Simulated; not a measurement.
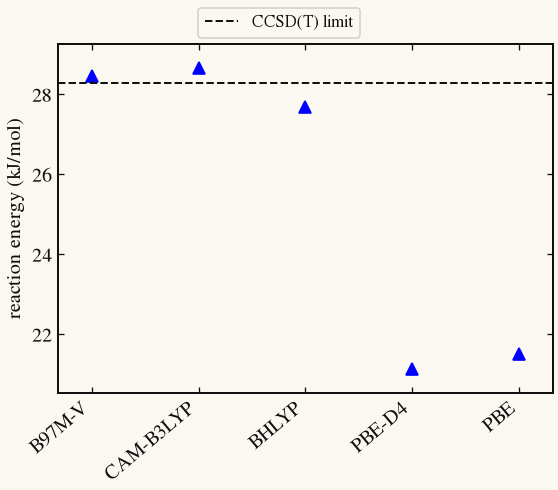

Electronic reaction energy of C₃H₁₀OSi (CC(C)O[SiH3]) + AlSiNH₆S ([NH2][AlH][SiH2]S) → CH₈AlNSSi (CS[SiH2][AlH][NH2]) + C₂H₈OSi (CCO[SiH3]) (SMILES in brackets) at several levels (functionals in def2-TZVPP unless a basis is named), isolated molecules at PBE0-D4 triple-zeta geometries, minima by their frequencies, no zero-point or thermal terms. The line is frozen-core CCSD(T) at the basis limit (MP2 extrapolated from triple and quadruple zeta, plus CCSD(T) less MP2 in a smaller set). No dispersion term is added to CAM-B3LYP, BHLYP and PBE.

> What range do the values span, the line included?

From 21.1 kJ/mol (PBE-D4) to 28.6 kJ/mol (CAM-B3LYP).

> Which level comes closest to the line (CCSD(T) limit), and which misses most?

Closest B97M-V (28.5 kJ/mol), against 28.3 kJ/mol; farthest PBE-D4 (21.1 kJ/mol).

Caveats: one conformer of each flexible molecule.
